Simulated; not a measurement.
## free-standing triangular Fe monolayer: which magnetic order is lowest

Aim: find out whether free-standing triangular Fe monolayer carries moments, and which collinear order costs least.

Method: PBE; plane-wave spin-polarised DFT, collinear, PAW, relaxation of atoms; PAW set soft_1.

**1. Starting point**

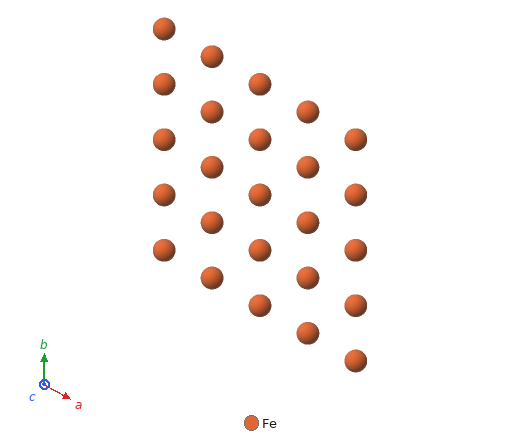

Start, viewed from above; iron orange. 4×4×1 cells are drawn. Some periodic images of atoms are drawn too.

The cell holds 1 atom: 1 Fe. Cell: a = 2.822 Å, b = 2.822 Å, c = 14.000 Å, α = 90.0°, β = 90.0°, γ = 120.0°. model lattice. Vacuum lies along c.

**2. Coarse relaxation**

The input, input.yaml:

```yaml
crystal:
  lattice:
    - [2.822, 0.0, 0.0]
    - [-1.411, 2.443924, 0.0]
    - [0.0, 0.0, 14.0]
  atoms:
    - { symbol: Fe, position: [0.0, 0.0, 0.5], spin: 2.8 }
magnetization:
  spin_polarized: true
kpoints:
  mp_grid: { grid: [12, 12, 1] }
hamiltonian:
  xc: pbe
  pseudopotentials: { kind: paw, paw: { folder: soft_1 } }
scf:
  occupations: { method: fermi_dirac, width: 0.05 }
  lower_state_search: "off"
relax:
  adjacent_minimum: "off"
  f_tol: 0.05
  max_steps: 40
```

On the command line:

```
> dft run input.yaml --threads 4 --pin off --max-ram 8192MiB --backend cpu --events-out ev --progress --plain --runs-dir out
```

Numbers of over 12 decimals in the logs are rounded to 6 here.

The log of the run:

```text
Engine: dft, aarch64-unknown-linux-gnu
Pseudopotentials: kind: paw
Pseudopotential: Fe, paw, valence charge 16, recommended cutoff 420 eV (normal), soft_1/Fe.paw
Functional definition: PBE
  parameter kappa = 0.804
  parameter beta = 0.066725
  exchange = pbe_x(kappa = kappa, mu = beta*pi^2/3)
  correlation = pbe_c(beta = beta)
Crystal: 1 atoms, lattice volume = 96.555 Å³
Basis set: ecut = 420 eV, 1883 PW (Γ), exchange–correlation on 40×40×192 points (8 copies of the dense FFT grid, shifted against one another)
Bands: 14, of which v1, the nominal top of the filled ones, is band 8 counted from 1 (7 counted from 0)
Symmetry: 24 space group operations
Space group: P6/mmm (ITA 191), of the structure as read, at distance tolerance 4.6e-5 Å
Magnetic group: BNS 191.233 (UNI 1463), of the structure as read, at distance tolerance 4.6e-5 Å
k-points: 19 of 144
Non-local potential: Fe, projectors of the file, l = 0: 3, l = 1: 2, l = 2: 3, l = 3: 1
PAW form: soft (Blöchl's): semilocal exchange-correlation on the pseudo side does not see the compensation charge
PAW one-centre angular grid: Fe, 590 points (default); XC on 64 Gauss nodes
Initial density: superposition of atomic densities (neutral atoms: chi_scale 0, normalization atom)
Starting moments: Σ|m| = 2.8 μB on 1 of 1 site
Initial wavefunctions: pseudopotential atomic-orbital guess
Functional: x = pbe(κ = 0.804, μ = 0.219515), c = pbe(β = 0.066725)
SCF iter   1: F=—  HF=-4478.553629 eV  |F-HF|=—  |Δ(HF+E_count)|=         —  Δρ=2.98e-2 (↑2.98e-2 ↓2.28e-2)  dr2=2.16e0  dr2_m=1.99e-1  M=2.982 μB ∫|m|=2.985 μB  β_m=1.00  ethr=3.10e-3  ⟨swp⟩=5.9  Hψ=2999  notcnv=0
preconditioner: auto → LDOS  [metal: Δε(μ)=0.039 eV  Ē_g=7.651 eV  σ=0.050 eV  W_gap=0.19  n_scr=8 (ndim 8)  ℏωp=10.7 eV  f_vac=0.682  D(μ)=2.48/eV (n_scr^D=8)]
spin=Collinear: LDOS preconditioning applied to the charge; magnetization (m = ρ↑ − ρ↓) channel mixes plain (no charge-response kernel on spin).
SCF iter   2: F=—  HF=-4478.393462 eV  |F-HF|=—  |Δ(HF+E_count)|=   1.60e-1  Δρ=1.65e-2 (↑1.65e-2 ↓7.70e-3)  dr2=6.56e-1  dr2_m=7.11e-2  M=3.137 μB ∫|m|=3.160 μB  β_m=1.00  ethr=3.10e-3  ⟨swp⟩=2.6  Hψ=1236  notcnv=0  defer=17
SCF iter   3: F=—  HF=-4478.264085 eV  |F-HF|=—  |Δ(HF+E_count)|=   1.29e-1  Δρ=6.04e-3 (↑6.04e-3 ↓4.50e-3)  dr2=1.60e-1  dr2_m=1.34e-2  M=3.176 μB ∫|m|=3.208 μB  β_m=1.00  ethr=3.10e-3  ⟨swp⟩=2.2  Hψ=790  notcnv=0  defer=16
SCF iter   4: F=—  HF=-4478.275497 eV  |F-HF|=—  |Δ(HF+E_count)|=   1.14e-2  Δρ=5.05e-3 (↑2.62e-3 ↓5.05e-3)  dr2=2.33e-2  dr2_m=5.04e-3  M=3.185 μB ∫|m|=3.236 μB  β_m=1.00  ethr=1.00e-3  ⟨swp⟩=2.4  Hψ=932  notcnv=0  defer=14
SCF iter   5: F=—  HF=-4478.316810 eV  |F-HF|=—  |Δ(HF+E_count)|=   4.13e-2  Δρ=1.58e-3 (↑1.58e-3 ↓1.51e-3)  dr2=5.27e-3  dr2_m=7.18e-4  M=3.186 μB ∫|m|=3.248 μB  β_m=1.00  ethr=1.45e-4  ⟨swp⟩=2.4  Hψ=998  notcnv=0  defer=14
SCF iter   6: F=—  HF=-4478.335481 eV  |F-HF|=—  |Δ(HF+E_count)|=   1.87e-2  Δρ=1.03e-3 (↑1.03e-3 ↓9.81e-4)  dr2=5.66e-4  dr2_m=6.21e-4  M=3.189 μB ∫|m|=3.261 μB  β_m=1.00  ethr=3.29e-5  ⟨swp⟩=2.2  Hψ=859  notcnv=0  defer=14
SCF iter   7: F=—  HF=-4478.346032 eV  |F-HF|=—  |Δ(HF+E_count)|=   1.06e-2  Δρ=4.81e-4 (↑2.67e-4 ↓4.81e-4)  dr2=1.90e-4  dr2_m=9.21e-5  M=3.190 μB ∫|m|=3.267 μB  β_m=1.00  ethr=3.54e-6  ⟨swp⟩=2.3  Hψ=1089  notcnv=0  defer=15
SCF iter   8: F=—  HF=-4478.352301 eV  |F-HF|=—  |Δ(HF+E_count)|=   6.27e-3  Δρ=3.41e-4 (↑2.48e-4 ↓3.41e-4)  dr2=4.33e-5  dr2_m=6.64e-5  M=3.191 μB ∫|m|=3.271 μB  β_m=0.30  ethr=1.19e-6  ⟨swp⟩=2.1  Hψ=950  notcnv=0  defer=15
Mixer restart at iter 8: flushing history
spin-set hold released at iteration 8 (site moments contracting): the magnetisation degrees of freedom join the quasi-Newton model from the next iteration; the mixer history was flushed
SCF iter   9: F=—  HF=-4478.356039 eV  |F-HF|=—  |Δ(HF+E_count)|=   3.74e-3  Δρ=4.52e-4 (↑2.84e-4 ↓4.52e-4)  dr2=6.21e-5  dr2_m=1.12e-4  M=3.193 μB ∫|m|=3.274 μB  β_m=0.65  ethr=2.70e-7  ⟨swp⟩=2.0  Hψ=950  notcnv=0  defer=15
SCF iter  10: F=—  HF=-4478.359963 eV  |F-HF|=—  |Δ(HF+E_count)|=   3.92e-3  Δρ=2.89e-4 (↑2.36e-4 ↓2.89e-4)  dr2=3.30e-5  dr2_m=5.70e-5  M=3.195 μB ∫|m|=3.283 μB  β_m=0.82  ethr=2.70e-7  ⟨swp⟩=2.5  Hψ=1051  notcnv=0  defer=15
SCF iter  11: F=—  HF=-4478.359997 eV  |F-HF|=—  |Δ(HF+E_count)|=   3.40e-5  Δρ=1.67e-4 (↑1.01e-4 ↓1.67e-4)  dr2=5.90e-5  dr2_m=1.08e-6  M=3.195 μB ∫|m|=3.285 μB  β_m=0.66  ethr=2.06e-7  ⟨swp⟩=2.0  Hψ=937  notcnv=0  defer=15
SCF iter  12: F=—  HF=-4478.359985 eV  |F-HF|=—  |Δ(HF+E_count)|=   1.19e-5  Δρ=2.21e-5 (↑2.21e-5 ↓1.85e-5)  dr2=2.63e-6  dr2_m=1.57e-7  M=3.194 μB ∫|m|=3.284 μB  β_m=0.83  ethr=2.06e-7  ⟨swp⟩=2.2  Hψ=709  notcnv=0  defer=15
SCF iter  13: F=—  HF=-4478.359988 eV  |F-HF|=—  |Δ(HF+E_count)|=   2.42e-6  Δρ=1.76e-5 (↑1.76e-5 ↓1.70e-5)  dr2=1.38e-6  dr2_m=2.52e-8  M=3.194 μB ∫|m|=3.284 μB  β_m=0.91  ethr=1.64e-8  ⟨swp⟩=2.1  Hψ=676  notcnv=0  defer=15
SCF iter  14: F=-4478.359988 eV  HF=-4478.359988 eV  |F-HF|=1.36e-8  |Δ(HF+E_count)|=   2.96e-7  Δρ=3.32e-6 (↑1.12e-6 ↓3.32e-6)  dr2=1.26e-8  dr2_m=1.90e-9  M=3.194 μB ∫|m|=3.284 μB  ethr=6.25e-10  ⟨swp⟩=3.3  Hψ=1885  notcnv=0
SCF 1 converged in 14 iterations: F = -4478.359988 eV  dr2 = 1.26e-8
[...]
relax step   1: F+E_penalty+E_count = -4478.35998790 eV  Δ(F+E_penalty+E_count) = +0.000e0 eV  max|allowed force component| = 0.000e0 eV/Å  Δτ_max = 0.0000 Å  (14 SCF iters, accepted)
SCF converged after 14 iterations
Magnetization: 3.1940 μB (9.5970 up, 6.4030 down)
Absolute magnetization: 3.2839 μB (∫|ρ↑−ρ↓|, with the PAW one-centre terms)
Spin contamination: 0.0656 ħ² per cell (⟨S²⟩ above its minimum at these occupations)
Per-site moments (μB) at R_I (Å): [(3.175650, 1.164075)]
Free energy (F): -4478.359988 eV
Harris-Foulkes:  -4478.359988 eV  (|F-HF|=1.36e-8)
Internal energy: -4478.342115 eV  (E = F + TS)
E sigma→0 (E₀):  -4478.351052 eV
Entropy (-TS):   -0.017873 eV (-17.873 meV/atom)
Fermi energy:    -1.261011 eV
--- Per-component energies (eV) ---
  E_band       = -529.791455
  E_kinetic    = 322.270897
  E_local      = -8861.213913  (includes V_loc(G=0)·N_el)
  E_nonlocal   = 295.969457
  E_hartree    = 4089.940887
  E_xc         = -105.706137
  E_vxc        = -135.352413  (∫ρ·V_xc dr)
  E_paw        = -1385.740990  (= ΣΔE_a)
  E_vpaw       = -331.338880  (= ΣTr[D̂ρ^β])
  E_aug_tail   = -0.001047  (compensation charges beyond the density's cutoff)
  E_ewald      = 1166.138730
  E_smearing   = -0.017873  (= −TS)
  E_closure    = 0.000000  (closes the sum)
  Σ components = -4478.359988   (vs F -4478.359988, Δ=0.00e0)
--- Forces (eV/Å), atoms counted from 1 ---
  atom   1  Fe    -0.00000000     0.00000000     0.00000000
  max |Σ_I F_I| component: 6.60e-28 eV/Å
--- Relaxed structure (1 steps of the walk, 1 accepted, 0 SCFs on fresh bases) ---
  F+E_penalty+E_count = -4478.35998790 eV   max|allowed force component| = 0.000e0 eV/Å
  atoms:
    - { symbol: Fe, position: [0.0, 0.0, 0.500000] }
```

It took 1.3 s on 4 threads of Arm Neoverse V2, shared host; peak memory 0.32 GiB.

The forces vanish from the start, and no atom moves.

**3. Relaxation**

input.yaml, the sections that differ from step 2:

```yaml
crystal:
  lattice:
    - [2.82200018, 0.0, 0.0]
    - [-1.41100009, 2.44392384, 0.0]
    - [0.0, 0.0, 14.0]
  atoms:
    - { symbol: Fe, position: [0.0, 0.0, 0.5], spin: 2.8 }
kpoints:
  mp_grid: { grid: [18, 18, 1] }
relax:
  adjacent_minimum: "off"
  f_tol: 0.01
  max_steps: 60
# magnetization, hamiltonian, scf: as in step 2
```

The log of the run:

```text
[...]
Crystal: 1 atoms, lattice volume = 96.555 Å³
Basis set: ecut = 420 eV, 1883 PW (Γ), exchange–correlation on 40×40×192 points (8 copies of the dense FFT grid, shifted against one another)
Bands: 14, of which v1, the nominal top of the filled ones, is band 8 counted from 1 (7 counted from 0)
[... 1 set-up line as in the run before ...]
[...]
k-points: 37 of 324
[...]
Starting moments: Σ|m| = 2.8 μB on 1 of 1 site
[...]
SCF iter   1: F=—  HF=-4478.567935 eV  |F-HF|=—  |Δ(HF+E_count)|=         —  Δρ=3.00e-2 (↑3.00e-2 ↓2.26e-2)  dr2=2.10e0  dr2_m=2.16e-1  M=3.012 μB ∫|m|=3.014 μB  β_m=1.00  ethr=3.10e-3  ⟨swp⟩=6.0  Hψ=5822  notcnv=0
[...]
SCF iter  12: F=-4478.358418 eV  HF=-4478.358418 eV  |F-HF|=1.89e-8  |Δ(HF+E_count)|=   7.43e-7  Δρ=3.65e-6 (↑2.95e-6 ↓3.65e-6)  dr2=2.00e-8  dr2_m=4.70e-9  M=3.074 μB ∫|m|=3.222 μB  ethr=6.25e-10  ⟨swp⟩=3.7  Hψ=3788  notcnv=0
SCF 1 converged in 12 iterations: F = -4478.358418 eV  dr2 = 2.00e-8
[...]
relax step   1: F+E_penalty+E_count = -4478.35841813 eV  Δ(F+E_penalty+E_count) = +0.000e0 eV  max|allowed force component| = 0.000e0 eV/Å  Δτ_max = 0.0000 Å  (12 SCF iters, accepted)
SCF converged after 12 iterations
Magnetization: 3.0738 μB (9.5369 up, 6.4631 down)
Absolute magnetization: 3.2216 μB (∫|ρ↑−ρ↓|, with the PAW one-centre terms)
[...]
Per-site moments (μB) at R_I (Å): [(3.095220, 1.164075)]
Free energy (F): -4478.358418 eV
[...]
Internal energy: -4478.341075 eV  (E = F + TS)
E sigma→0 (E₀):  -4478.349747 eV
Entropy (-TS):   -0.017343 eV (-17.343 meV/atom)
Fermi energy:    -1.249790 eV
[...]
--- Relaxed structure (1 steps of the walk, 1 accepted, 0 SCFs on fresh bases) ---
  F+E_penalty+E_count = -4478.35841813 eV   max|allowed force component| = 0.000e0 eV/Å
  atoms:
    - { symbol: Fe, position: [0.0, 0.0, 0.5] }
```

The job ended after 1.7 s (4 threads; peak memory 0.36 GiB).

The forces vanish from the start, and no atom moves.

**4. Order 1, typed as ferro +**

The density is converged from the given moments; the state reached depends on that start.

All moments start parallel, the simplest order.

Edit input.yaml of step 3 so:

```diff
@@ -17,5 +17,6 @@
   lower_state_search: "off"
-relax:
-  adjacent_minimum: "off"
-  f_tol: 0.01
-  max_steps: 60
+checkpoint:
+  write: ground.run
+  compress: false
+  write_wavefunctions: false
+  write_every: 100000
```

The log of the run:

```text
[...]
Crystal: 1 atoms, lattice volume = 96.555 Å³
Basis set: ecut = 420 eV, 1883 PW (Γ)
Bands: 14, of which v1, the nominal top of the filled ones, is band 8 counted from 1 (7 counted from 0)
[... 1 set-up line as in the run before ...]
[...]
k-points: 37 of 324
[...]
Starting moments: Σ|m| = 2.8 μB on 1 of 1 site
[...]
SCF iter   1: F=—  HF=-4478.567921 eV  |F-HF|=—  |Δ(HF+E_count)|=         —  Δρ=3.00e-2 (↑3.00e-2 ↓2.26e-2)  dr2=2.10e0  dr2_m=2.16e-1  M=3.012 μB ∫|m|=3.014 μB  β_m=1.00  ethr=3.10e-3  ⟨swp⟩=6.0  Hψ=5819  notcnv=0
[...]
SCF iter  13: F=-4478.358409 eV  HF=-4478.358409 eV  |F-HF|=2.35e-9  |Δ(HF+E_count)|=   2.19e-8  Δρ=1.21e-6 (↑4.05e-7 ↓1.21e-6)  dr2=8.13e-10  dr2_m=4.13e-10  M=3.074 μB ∫|m|=3.222 μB  ethr=1.18e-10  ⟨swp⟩=1.0  Hψ=2691  notcnv=0
SCF 1 converged in 13 iterations: F = -4478.358409 eV  dr2 = 8.13e-10
[...]
SCF converged after 13 iterations
an eigenvalue changed by more than its tolerance at an iteration that met the thresholds in force, so the SCF went on 1 time: the last check found none over its tolerance
Magnetization: 3.0738 μB (9.5369 up, 6.4631 down)
Absolute magnetization: 3.2216 μB (∫|ρ↑−ρ↓|, with the PAW one-centre terms)
[...]
Per-site moments (μB) at R_I (Å): [(3.095210, 1.164075)]
Free energy (F): -4478.358409 eV
[...]
Internal energy: -4478.341068 eV  (E = F + TS)
E sigma→0 (E₀):  -4478.349738 eV
Entropy (-TS):   -0.017342 eV (-17.342 meV/atom)
Fermi energy:    -1.249977 eV
[...]
```

The job ended after 2 s (4 threads; peak memory 0.35 GiB).

Reading the cycles: dr2 is the Hartree energy of the density residual (eV), the measure of convergence; HF is the Harris–Foulkes estimate of the energy, which meets the free energy F at convergence.

Site moment by atom:

```tsv
atom	site moment (μB)
Fe1	3.10
```

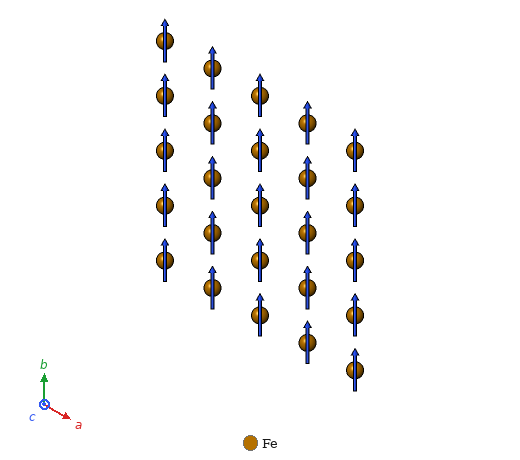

Site moment as arrows, the longest 3.10 μB. Up and down stand for the sign. Arrows give size and sign along the axis of quantisation, drawn up and down the page. 4×4×1 cells are drawn. Some periodic images of atoms are drawn too.

The run ends ferromagnetic, with moments up to 3.10 μB.

**5. Order 2, typed as antiferro q=(0,1/2,0) +−**

Wavevectors q are in fractions of the reciprocal vectors of the first cell as typed.

Opposed moments come next; the k mesh has the same density, so that energies compare.

This order needs a doubled cell of 2 atoms.

input.yaml, the sections that differ from step 4:

```yaml
crystal:
  lattice:
    - [2.82200018, 0.0, 0.0]
    - [-2.82200018, 4.88784768, 0.0]
    - [0.0, 0.0, 14.0]
  atoms:
    - { symbol: Fe, position: [0.0, 0.0, 0.5], spin: 2.8 }
    - { symbol: Fe, position: [0.0, 0.5, 0.5], spin: -2.8 }
kpoints:
  mp_grid: { grid: [18, 9, 1] }
# magnetization, hamiltonian, scf, checkpoint: as in step 4
```

The log of the run:

```text
[...]
Crystal: 2 atoms, lattice volume = 193.109 Å³
Basis set: ecut = 420 eV, 3767 PW (Γ)
Bands: 23, of which v1, the nominal top of the filled ones, is band 16 counted from 1 (15 counted from 0)
Symmetry: 8 space group operations
[...]
k-points: 50 of 162
[...]
Starting moments: Σ|m| = 5.6 μB on 2 of 2 sites
Starting magnetic order: antiferromagnet; a translation exchanges its spin sublattices: spin-degenerate at every k-point
[...]
SCF iter   1: F=—  HF=-8956.775135 eV  |F-HF|=—  |Δ(HF+E_count)|=         —  Δρ=2.68e-2 (↑2.68e-2 ↓2.68e-2)  dr2=4.14e0  dr2_m=4.43e-1  M=0.000 μB ∫|m|=6.040 μB  β_m=1.00  ethr=3.10e-3  ⟨swp⟩=7.3  Hψ=5704  notcnv=0
[...]
SCF iter  14: F=-8956.406675 eV  HF=-8956.406675 eV  |F-HF|=3.29e-8  |Δ(HF+E_count)|=   5.43e-7  Δρ=6.38e-6 (↑6.38e-6 ↓6.38e-6)  dr2=6.82e-8  dr2_m=2.76e-8  M=0.000 μB ∫|m|=6.605 μB  ethr=3.13e-10  ⟨swp⟩=1.8  Hψ=3562  notcnv=0
SCF 1 converged in 14 iterations: F = -8956.406675 eV  dr2 = 6.82e-8
[...]
SCF converged after 14 iterations
Magnetization: 0.0000 μB (16.0000 up, 16.0000 down)
Absolute magnetization: 6.6049 μB (∫|ρ↑−ρ↓|, with the PAW one-centre terms)
[...]
Per-site moments (μB) at R_I (Å): [(3.137905, 1.164075), (-3.137905, 1.164075)]
Free energy (F): -8956.406675 eV
[...]
Internal energy: -8956.364314 eV  (E = F + TS)
E sigma→0 (E₀):  -8956.385495 eV
Entropy (-TS):   -0.042361 eV (-21.180 meV/atom)
Fermi energy:    -1.270965 eV
[...]
```

The job ended after 3.4 s (4 threads; peak memory 0.6 GiB; 13 s of CPU time).

Site moment by atom:

```tsv
atom	site moment (μB)
Fe1	3.14
Fe2	-3.14
```

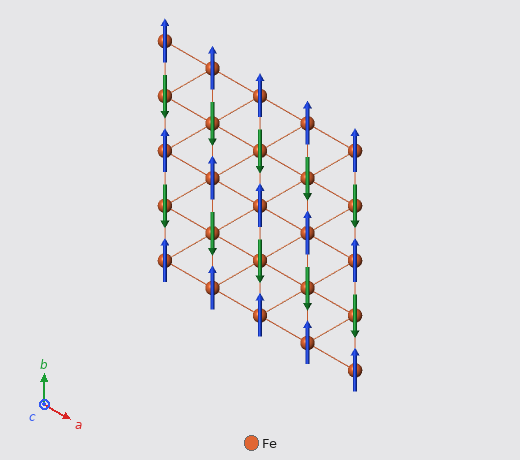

Site moment as arrows, the longest 3.14 μB. Up and down stand for the sign. Arrows give size and sign along the axis of quantisation, drawn up and down the page. The two directions have two colours. 4×2×1 cells are drawn. Some periodic images of atoms are drawn too.

The run ends antiferromagnetic, with moments up to 3.14 μB, 155 meV an atom above the first run in free energy.

**6. Ranking**

Lowest of the starts tried; no proof of the ground state. Ranking, by row:

```tsv
typed order	final state	order kept	energy over the lowest (meV an atom)	energy (meV a magnetic atom)	largest moment (μB)	net moment (μB a cell)	atoms
ferro +	ferromagnetic	yes	0	0	3.095	3.074	1
antiferro q=(0,1/2,0) +-	antiferromagnetic	yes	155.1	155.1	3.138	0	2
```

**7. What came out**

| Item | Value |
| --- | --- |
| lowest state found | ferromagnetic (typed ferro +) |
| largest site moment in that state | 3.10 μB |
| net moment a cell in that state | 3.07 μB |
| next state | antiferromagnetic, 155 meV a magnetic atom higher |

Of the runs that finished, the ferromagnetic state from the start «ferro +» lies lowest, with moments up to 3.10 μB, 155 meV a magnetic atom below the next, an antiferromagnetic state. The moments on Fe change by no more than 2 % between the orders, so they keep their size.

What this leaves open: Only free energies at a smearing of 0.05 eV are compared; with states at the Fermi level the differences shift at zero width. Only 2 distinct collinear end states were compared; further patterns, canted and longer-period orders are not in the ranking. The program's own search for lower states was off in the run that this rests on.

[Logs and program files are shortened in this print: banners, set-up blocks, solver, clock and traceback lines can be left out without a mark of their own.]

[Logs are printed without paths, hosts, clocks, repeated set-up lines and the standing remarks that a program may print on its own settings, such as how far it seeks lower states.]

[Hosts, paths, dates, database ids (printed as entryN), source tags and the programs' standing remarks are cut or masked in the printed files.]

[Where a cell is said to come from a database of computed structures, the database is the Materials Project.]
